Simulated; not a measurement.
# Calculations on AlHClF3

### Relaxation

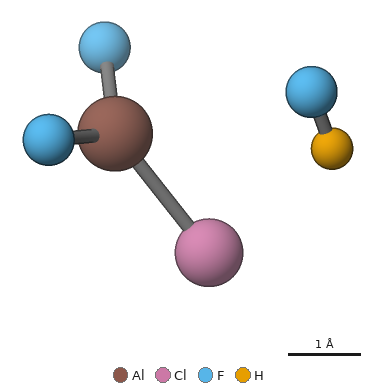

Starting structure of AlHClF$_{3}$. The picture is a ball-and-stick view, seen at a tilt.

The run was meant to prepare an end point of a later path (reaction) calculation, from a guessed geometry; whether the relaxed structure still is that end point isn't judged here.

Method: RKS PBE0-D4/def2-mTZVP.

Input file:
```yaml
crystal:
  periodic: [false, false, false]
  atoms:
    - { symbol: Al, position_ang: [-1.00119, 0.259896, -0.214396] }
    - { symbol: Cl, position_ang: [-0.463493, -1.596508, 0.806221] }
    - { symbol: F, position_ang: [-1.169348, 0.246883, -1.834887] }
    - { symbol: F, position_ang: [-1.38585, 1.565947, 0.680727] }
    - { symbol: H, position_ang: [1.965537, -0.643146, 0.487689] }
    - { symbol: F, position_ang: [2.054243, 0.166928, 0.074645] }
basis:
  gaussian: { orbitals: def2-mTZVP }
hamiltonian:
  xc: pbe0
  dispersion: d4
relax:
  f_tol: 0.03
  max_steps: 50
output:
  orbitals: {}
```

Launched with:
```bash
dft run input.yaml --threads 2 --pin off --max-ram 3072MiB --backend cpu --events-out ev --progress --plain --runs-dir out
```

Question: Where does the relaxation end?

Answer: The atom that moves furthest after the best rigid fit is F6 (0.71 Å). By element the largest moves are F 0.71 Å, Al 0.40 Å, H 0.36 Å, Cl 0.13 Å. Near-neighbour distances that change, for instance: Al1–F6 3.070 → 1.989 Å, Al1–Cl2 2.186 → 2.116 Å, H5–F6 0.914 → 0.942 Å, Al1–F3 1.629 → 1.639 Å. New bonds form, among them: Al1–F6 (3.07 → 1.99 Å). Among the angles between lasting bonds that change: F3–Al1–F4 121.9° → 119.8°. After 7 accepted moves (8 points after the start) the energy has fallen by 0.558 eV. Largest force component: 1.1 eV/Å at the start, 0.029 eV/Å at the end. The line search rejected the trial step at point 5 of the run, counted from 0.

The structure at the end:

```xyz
6

Al   -0.6115    0.1803   -0.1435
Cl   -0.5519   -1.6903    0.8440
F    -0.8384    0.1777   -1.7665
F    -1.0424    1.4935    0.7387
H     1.6726   -0.4712    0.3801
F     1.3716    0.3100   -0.0528
```

After the run, drawn alike:

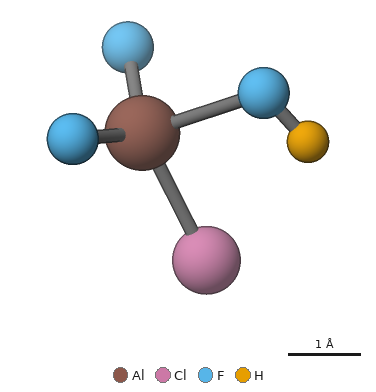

Limits of the set-up: the start holds two separate molecules, 2.6 Å apart at their closest, whose relative position is a soft coordinate.

### Relaxation

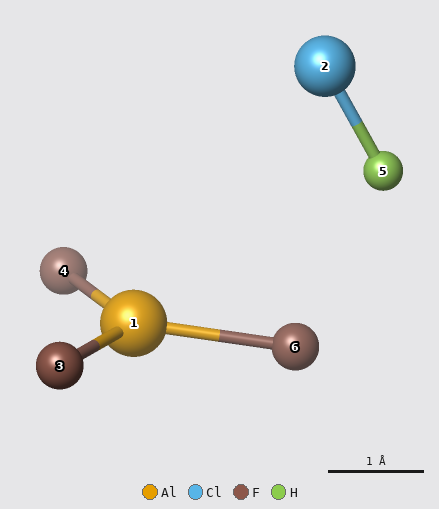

This is the input geometry for a relaxation of AlHClF3. A ball-and-stick model, seen from a free direction.

The run was meant to prepare an end point of a later path (reaction) calculation, from a guessed geometry; whether the relaxed structure still is that end point isn't judged here.

The calculation used an electronic-structure code, RKS PBE0-D4/def2-mTZVP.

Input
```yaml
crystal:
  periodic: [false, false, false]
  atoms:
    - { symbol: Al, position_ang: [-0.430157, 0.877384, -0.498522] }
    - { symbol: Cl, position_ang: [0.230052, -2.158387, 1.165255] }
    - { symbol: F, position_ang: [-1.026025, 0.412918, -1.941033] }
    - { symbol: F, position_ang: [-1.258287, 1.748218, 0.599894] }
    - { symbol: H, position_ang: [1.262621, -1.404099, 0.847451] }
    - { symbol: F, position_ang: [1.221697, 0.523966, -0.173045] }
basis:
  gaussian: { orbitals: def2-mTZVP }
hamiltonian:
  xc: pbe0
  dispersion: d4
relax:
  f_tol: 0.03
  max_steps: 50
```

Command:
```bash
dft run input.yaml --threads 2 --pin off --max-ram 3072MiB --backend cpu --events-out ev --progress --plain --runs-dir out
```

Predict the outcome.

Answer. Cl2 moves most after the best rigid fit: 0.77 Å. By element the largest moves are Cl 0.77 Å, Al 0.33 Å, F 0.33 Å, H 0.08 Å. Among the contacts that change: Al1–Cl2 3.524 → 2.475 Å, Al1–F6 1.720 → 1.654 Å, Cl2–H5 1.318 → 1.302 Å, Al1–F3 1.628 → 1.642 Å. New bonds form, among them: Al1–Cl2 (3.52 → 2.48 Å). Bond angles that change, for instance: F3–Al1–F4 124.3° → 118.8°. The energy falls by 9.84 kcal/mol in 9 geometry steps. The largest force component goes from 1.9 to 0.012 eV/Å.

Final geometry:

```xyz
6

Al   -0.2822    0.6175   -0.3504
Cl   -0.1059   -1.5597    0.8138
F    -0.9713    0.1410   -1.7628
F    -1.1918    1.4557    0.7298
H     1.1889   -1.4360    0.8612
F     1.3624    0.7815   -0.2916
```

After the run, drawn alike:

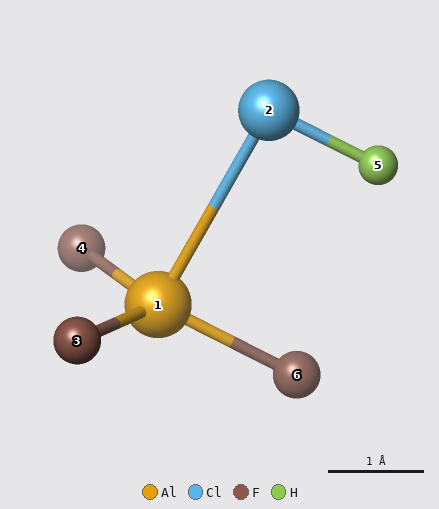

### Path

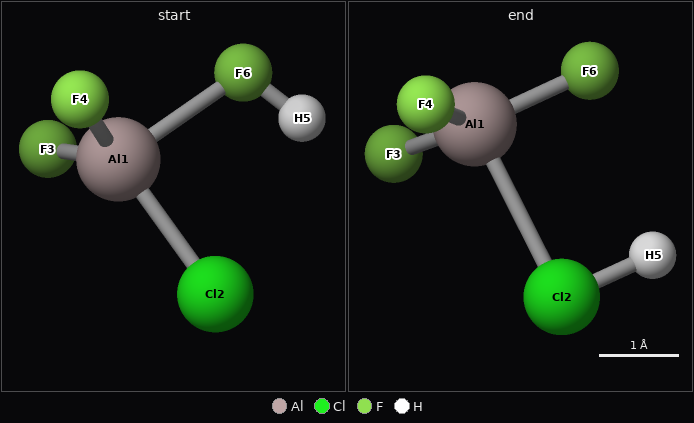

The two relaxed end points of a path for AlHClF$_{3}$. Style: ball-and-stick. Shown at a tilt.

The calculation used RKS PBE0-D4/def2-mTZVP.

Settings: 7 movable images; climbing image; force threshold 0.03 eV/Å; iteration limit 60.

Start:
```xyz
6

Al   -0.6117    0.1797   -0.1433
Cl   -0.5502   -1.6907    0.8444
F    -0.8391    0.1767   -1.7662
F    -1.0436    1.4927    0.7388
H     1.6731   -0.4697    0.3796
F     1.3713    0.3113   -0.0533
```

End:
```xyz
6

Al   -0.3175    0.6046   -0.3428
Cl   -0.0180   -1.5608    0.8184
F    -1.0270    0.0967   -1.7339
F    -1.2291    1.4071    0.7624
H     1.2715   -1.3838    0.8279
F     1.3200    0.8362   -0.3320
```

**Predict the minimum-energy path and its barrier.**

The energy climbs by 7.1 kcal/mol to image 4 and then falls by 6.5 kcal/mol, so the end point sits at +0.6 kcal/mol. A hydrogen atom shifts from one atom to another. Breaking: H5–F6 (0.94 → 1.27 at the top → 2.51 Å). Forming: Cl2–H5 (2.58 → 1.50 at the top → 1.30 Å). The band converged in 8 iterations, with a climbing image at the top. At the top, the vibrational analysis gives one imaginary mode (703i cm⁻¹), as a transition state must have.

Energies of the converged images:

```json
{"image": "0", "path (Å)": "0.00", "E (kcal/mol)": "0.0"}
{"image": "1", "path (Å)": "0.23", "E (kcal/mol)": "0.4"}
{"image": "2", "path (Å)": "0.46", "E (kcal/mol)": "1.5"}
{"image": "3", "path (Å)": "0.68", "E (kcal/mol)": "4.4"}
{"image": "4", "path (Å)": "0.91", "E (kcal/mol)": "7.1"}
{"image": "5", "path (Å)": "1.15", "E (kcal/mol)": "4.9"}
{"image": "6", "path (Å)": "1.39", "E (kcal/mol)": "2.4"}
{"image": "7", "path (Å)": "1.64", "E (kcal/mol)": "1.0"}
{"image": "8", "path (Å)": "1.88", "E (kcal/mol)": "0.6"}
```

The geometry at the top of the path:

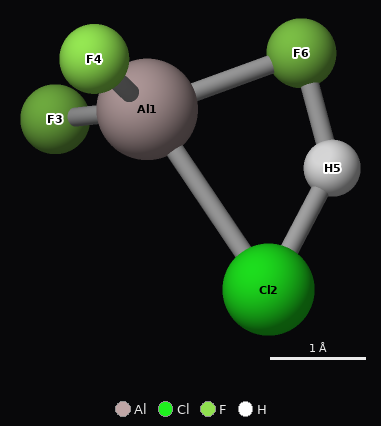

Wall times: PBE0-D4/def2-mTZVP relaxation (2 runs, 6 atoms), 24 to 25 s each; PBE0-D4/def2-mTZVP vibrational analysis, 41 s; PBE0-D4/def2-mTZVP path search (6 atoms), 1.7 min. They ran on 2 threads of Intel Xeon Platinum 8488C (Sapphire Rapids). This isn't a like-for-like benchmark. The hosts were shared, so the times are rough. The program was a development build.
